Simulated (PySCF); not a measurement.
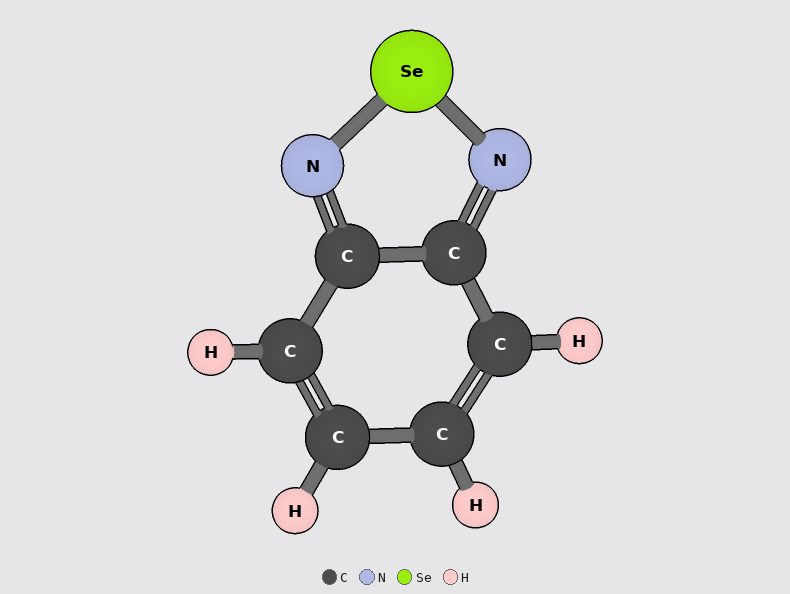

A ball-and-stick model of a molecule.

The geometry was computed by an optimisation with GFN2-xTB. No frequency run is at hand to confirm it as a minimum.

Describe the molecule.

It has 13 atoms: 6 carbon, 4 hydrogen, 2 nitrogen and 1 selenium (C6H4N2Se). SMILES: `c1ccc2n[se]nc2c1`. Independent rings (smallest set): 1 of 5 members, 1 of 6 members, 2 of them aromatic. This geometry has C2v symmetry. All atoms lie on one plane. Coordination: 6 C trigonal planar; 2 N bent; 1 Se bent.

The parts below concern this one geometry. Atoms keep their numbers from picture to picture.

**Dipole moment**

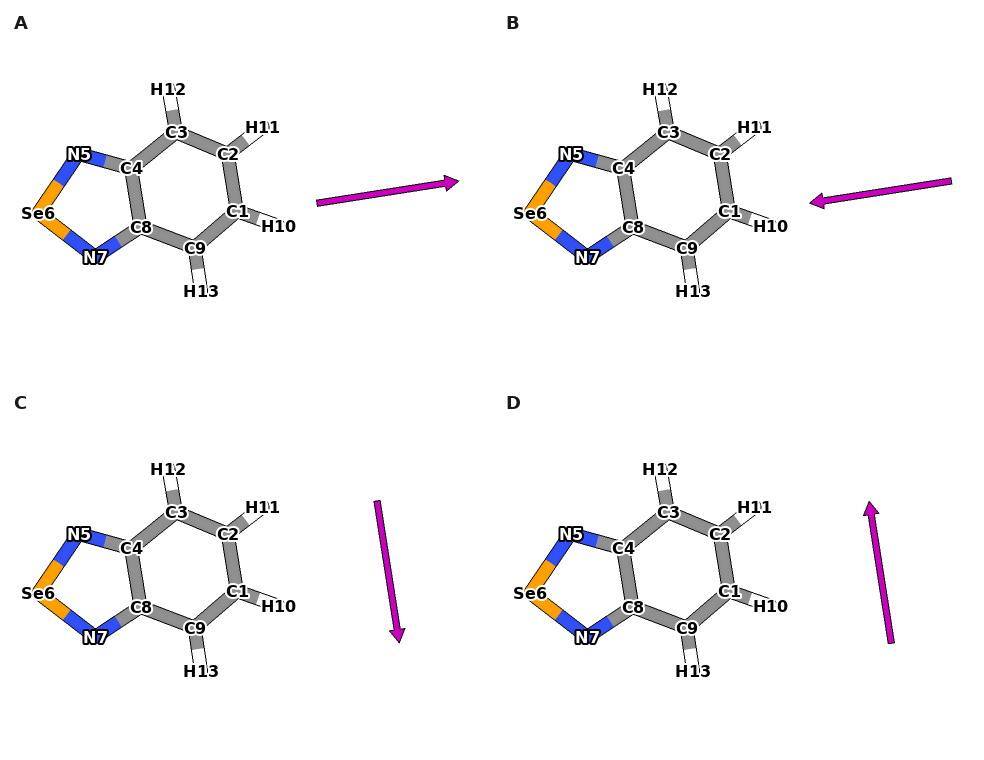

The same molecule four times, each with an arrow. No frequency run is at hand to confirm it as a minimum. Method: B3LYP/def2-SVPD, gas phase (PySCF 2.14.0).

Which arrow points along the dipole moment, from the negative to the positive end?

Answer. A. The dipole moment is 1.07 D; it points from the side of Se6 to the side of H10, H11 (the outermost atoms at the two ends).

**Polarisability**

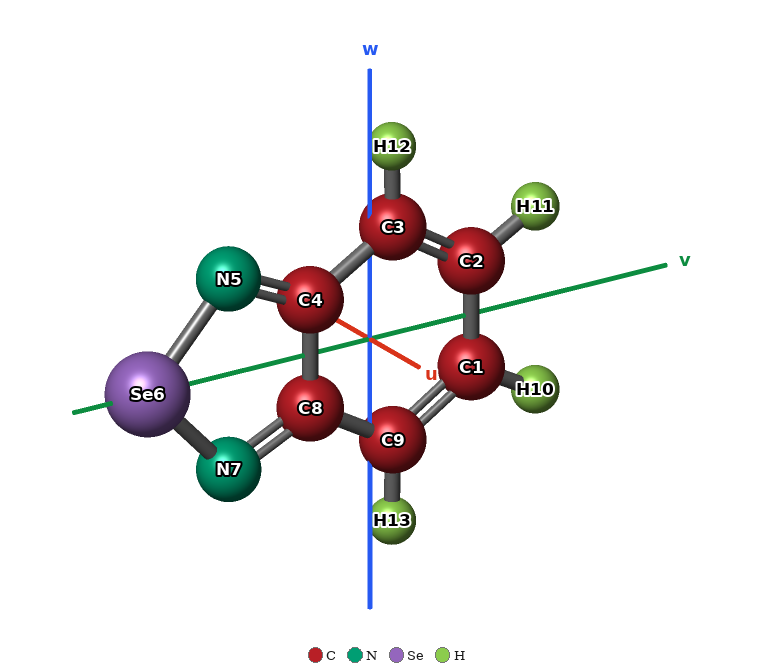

The lines u, v and w are the principal axes of the static dipole polarisability. No frequency run is at hand to confirm it as a minimum. Level of theory: B3LYP/def2-SVPD (PySCF 2.14.0).

Along which axis is the molecule most polarisable, and along which least?

Answer. Most along v (in the molecular plane, close to the long direction C1···Se6), least along u (normal to the molecular plane).

Give the three principal values.

Answer. u 59.5, v 164.5, w 102.3 bohr³; mean 108.8, anisotropy 91.4 bohr³.

**Excitation**

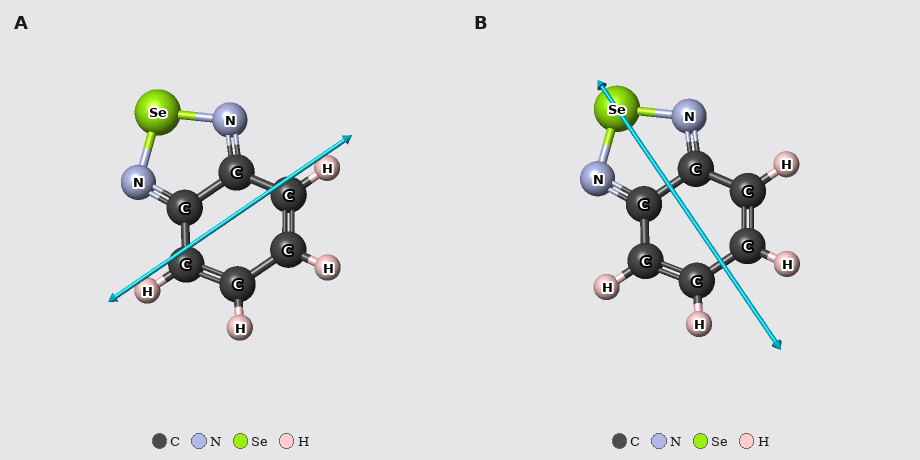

The double arrows show the directions of two transition dipoles from the ground state (lengths mean nothing). No frequency run is at hand to confirm it as a minimum. Method: TDDFT B3LYP/def2-SVPD, vertical, gas phase, core orbitals frozen in the response (PySCF 2.14.0).

One belongs to singlet state 1 and one to singlet state 3. Which is which?

Answer. A: state 1, 3.57 eV (347 nm), oscillator strength 0.033, mainly HOMO → LUMO (weight 0.97).
B: state 3, 4.29 eV (289 nm), oscillator strength 0.25, mainly HOMO−1 → LUMO (weight 0.90).

The geometry is semi-empirical. Around Se such bond lengths and angles can be off by a tenth of an ångström or more and by several degrees, and values that hang on the shape move with them.

Timing: the TDDFT B3LYP/def2-SVPD run behind this (13 atoms in its input) took 86 s (wall time) on one thread (processor not recorded).
